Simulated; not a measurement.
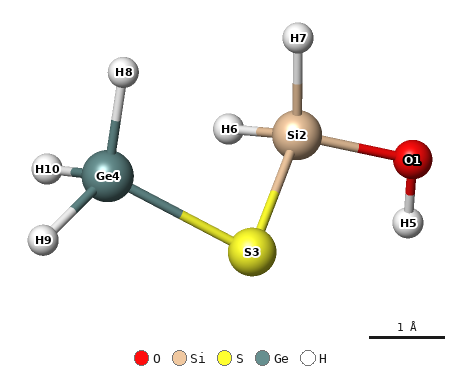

This is the input geometry for a relaxation of GeSiH$_{6}$SO (coarse preliminary run). The picture is a ball-and-stick view, seen at a tilt.

The start comes from a force field.

All numbers below come from an electronic-structure code, RKS PBE-D4/def2-SVP.

The input:
```yaml
crystal:
  periodic: [false, false, false]
  atoms:
    - {symbol: O, position_ang: [-0.352100, 2.066000, -1.885600]}
    - {symbol: Si, position_ang: [-0.139800, 1.117900, -0.521900]}
    - {symbol: S, position_ang: [0.100600, -0.914700, -1.159300]}
    - {symbol: Ge, position_ang: [0.479200, -1.605400, 0.941800]}
    - {symbol: H, position_ang: [-1.254300, 1.780700, -2.294300]}
    - {symbol: H, position_ang: [-1.296500, 1.228200, 0.377200]}
    - {symbol: H, position_ang: [1.095000, 1.584000, 0.189800]}
    - {symbol: H, position_ang: [1.666600, -0.885800, 1.570400]}
    - {symbol: H, position_ang: [0.648700, -3.130400, 0.990500]}
    - {symbol: H, position_ang: [-0.864400, -1.291600, 1.794200]}
basis:
  gaussian: {orbitals: def2-SVP}
hamiltonian: {xc: pbe, dispersion: d4}
relax: {f_tol: 0.03, max_steps: 200}
```

Run as
```bash
dft run in.yaml --threads 4 --pin off --events-out ev --progress --plain --max-ram 10444MiB
```

Predict the outcome.

After 26 accepted moves (29 points after the start) the energy has fallen by 0.258 eV. The largest force component goes from 2.1 to 0.027 eV/Å. The line search rejected the trial steps at points 4, 14, 19 of the run, counted from 0. The forces were under the threshold at step 6 (counted from 0), but the run went on from there. The largest move after the best rigid fit is that of H7, 1.49 Å. By element the largest moves are H 1.49 Å, S 1.24 Å, O 0.89 Å, Si 0.51 Å, Ge 0.29 Å. Among the contacts that change: Ge4–H10 1.622 → 1.554 Å, O1–H5 1.031 → 0.974 Å, Si2–H6 1.469 → 1.508 Å, Ge4–H8 1.524 → 1.550 Å. Bond angles that change, for instance: Si2–O1–H5 106.1° → 115.3°, Si2–S3–Ge4 91.9° → 98.2°, O1–Si2–S3 108.0° → 113.9°. Among other motions, groups turn about Si2–S3 by about 90°.

History of the run:

```tsv
step	E − E(0), eV	largest force component, eV/Å	note
0	0.0000	2.0512	
1	-0.1633	0.8166	
2	-0.1872	0.2695	
3	-0.1946	0.2571	
4	-0.1861	0.3284	rejected
5	-0.2021	0.0632	
6	-0.2064	0.0230	
7	-0.2108	0.2512	
8	-0.2145	0.2273	
9	-0.2199	0.3424	
10	-0.2221	0.2761	
11	-0.2313	0.1627	
12	-0.2371	0.0508	
13	-0.2408	0.0673	
14	-0.2395	0.2944	rejected
15	-0.2436	0.1111	
16	-0.2452	0.1651	
17	-0.2471	0.1619	
18	-0.2489	0.1560	
19	-0.2481	0.1783	rejected
20	-0.2511	0.1033	
21	-0.2527	0.1010	
22	-0.2535	0.1212	
23	-0.2543	0.1112	
24	-0.2559	0.0888	
25	-0.2566	0.1165	
26	-0.2570	0.1298	
27	-0.2574	0.1143	
28	-0.2578	0.0784	
29	-0.2581	0.0274
```

The structure at the end:

```xyz
10

O    -1.0375    1.5859   -1.5773
Si    0.3020    1.3621   -0.5936
S     1.2382   -0.5778   -0.8134
Ge    0.1950   -1.6331    0.8833
H    -1.7521    0.9342   -1.4608
H    -0.0446    1.5334    0.8636
H     1.2880    2.3878   -1.0503
H     0.7360   -1.1246    2.2435
H     0.4933   -3.1424    0.7039
H    -1.3353   -1.3766    0.8039
```

The end point in the same view:

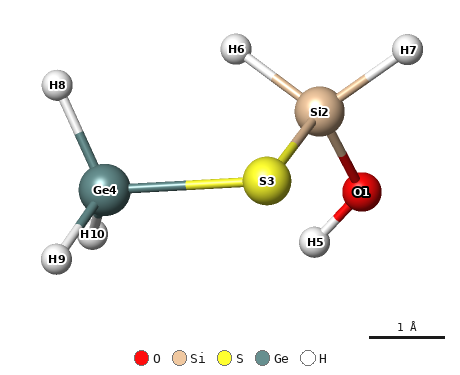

Cost: the run behind this (10 atoms in its input) needed 20 s of wall time on 4 threads of Intel Xeon Platinum 8581C. The host was shared, so the time is rough. The program was a development build.
